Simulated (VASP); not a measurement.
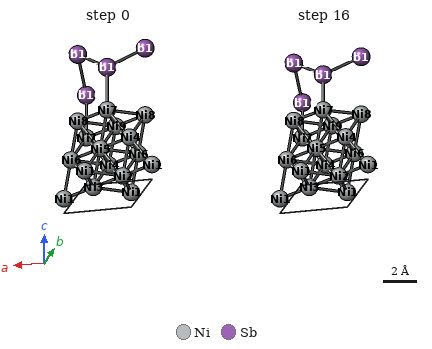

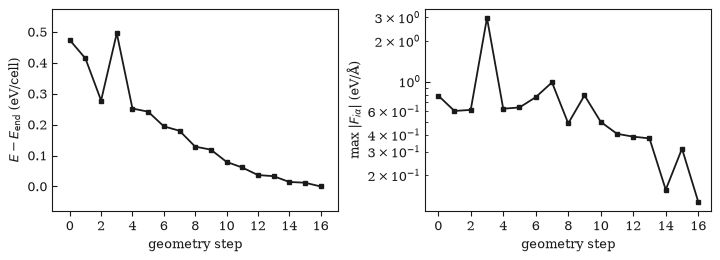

First and last geometry of a relaxation of an interface cell of composition Ni$_{9}$Sb$_{2}$, with the history of the run. The picture is a ball-and-stick view of the cell of the calculation, outlined in the plane, without the vacuum, seen from a free direction.

The run lets the atoms move in a fixed cell. 3 atoms are held fixed.

Level of theory: VASP, Kohn-Sham DFT of a periodic cell, PBE with D3(BJ), VASP PAW PBE potentials, recommended.

Input file:
```
PREC     = Accurate       # precision mode
ENCUT    = 520            # plane-wave cutoff, eV
EDIFF    = 1E-6           # SCF threshold, eV
ISMEAR   = 1              # smearing method
SIGMA    = 0.1            # smearing width, eV
LREAL    = F              # projectors in reciprocal space
LASPH    = T              # aspherical terms in the spheres
NELM     = 120            # most SCF steps
ALGO     = Normal         # electronic algorithm
ISIF     = 2              # what is computed and relaxed
LWAVE    = F              # write WAVECAR
LCHARG   = F              # write CHGCAR
ISPIN    = 2              # spin polarisation
MAGMOM   = 0.7 0.7 0.7 0.7 0.7 0.7 0.7 0.7 0.7 0 0 # initial moments
LORBIT   = 11             # projections on sites
LMAXMIX  = 4              # l up to which the mixer works
LDIPOL   = T            
IDIPOL   = 3            
DIPOL    = 0.5 0.5 0.445
GGA      = PE             # functional
IVDW     = 12             # dispersion correction
IBRION   = 2              # ionic algorithm
NSW      = 90             # ionic steps
EDIFFG   = -0.02          # ionic threshold
KPAR     = 4
```

Run as
```bash
cat potpaw_PBE.64/Ni/POTCAR potpaw_PBE.64/Sb/POTCAR > POTCAR
mpirun -np 4 vasp_std > vasp.out
```

Q: Did the run converge, and what did it change?

A: The run was cut off at its time limit before the relaxation converged, so the last structure is only a point on the way. The energy falls by 0.474 eV per cell of the calculation in 16 geometry steps. The largest force component goes from 0.79 to 0.13 eV/Å. The atom that moves furthest is Sb11 (0.58 Å along the normal (−c)). By element the largest moves are Sb 0.58 Å, Ni 0.05 Å. The cell stays as it was. Some distances before and after: Ni7–Sb10 2.900 → 2.403 Å, Sb10–Sb11 2.961 → 2.917 Å, Ni4–Ni9 2.459 → 2.486 Å, Ni4–Ni8 2.459 → 2.484 Å. At step 3 the optimiser overshot: the energy rose above the start, and later steps came back.

```tsv
step	E − E(0), meV/atom	largest force component, eV/Å
0	0.00	0.7855
1	-5.42	0.6031
2	-17.80	0.6145
3	1.98	2.9772
4	-20.16	0.6269
5	-21.09	0.6407
6	-25.39	0.7643
7	-26.70	0.9850
8	-31.37	0.4873
9	-32.25	0.7883
10	-35.85	0.5003
11	-37.50	0.4075
12	-39.72	0.3881
13	-40.06	0.3766
14	-41.76	0.1561
15	-41.98	0.3155
16	-43.08	0.1269
```

The PBE+D3(BJ) relaxation behind this (11 atoms in its input) was stopped at its time limit after 3.3 h of wall time on 4 MPI ranks of AMD EPYC 7R43 (Zen 3). The host was shared, so the time is rough.
